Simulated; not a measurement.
# Band structure of MoSeS

Two layers of MoSeS, with a = 3.217 Å in the plane. The plot shows bands calculated with the PBE functional (a plane-wave cutoff of 420 eV and 9 × 9 × 1 k-points). Dots are the computed points. Zero is the top of the valence band.

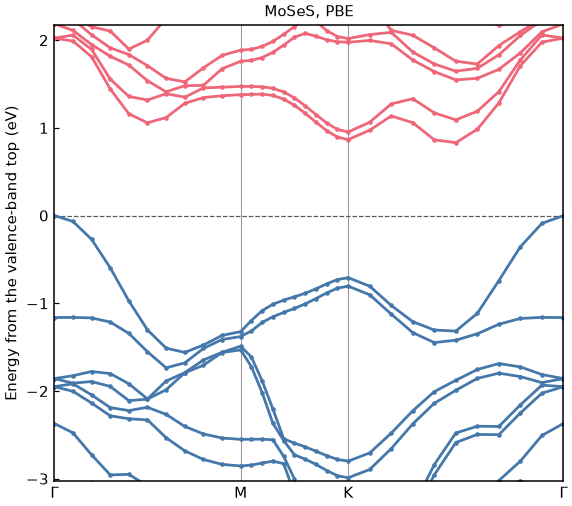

On the lines shown, the highest filled state is at Γ, the lowest empty one between K and Γ (about 50 % of the way from K). The gap between them is 0.83 eV and indirect; the smallest vertical gap is 1.58 eV, at K. Gaps from PBE tend to fall short of measured ones, often by a third or more. Spin–orbit coupling isn't included.

Run time: 19 s on 4 threads of Intel Xeon Platinum 8375C at 2.90GHz (Ice Lake), shared host (SCF and bands, PBE, MoSeS, 6 atoms, k-mesh 9×9×1, cutoff 420 eV).
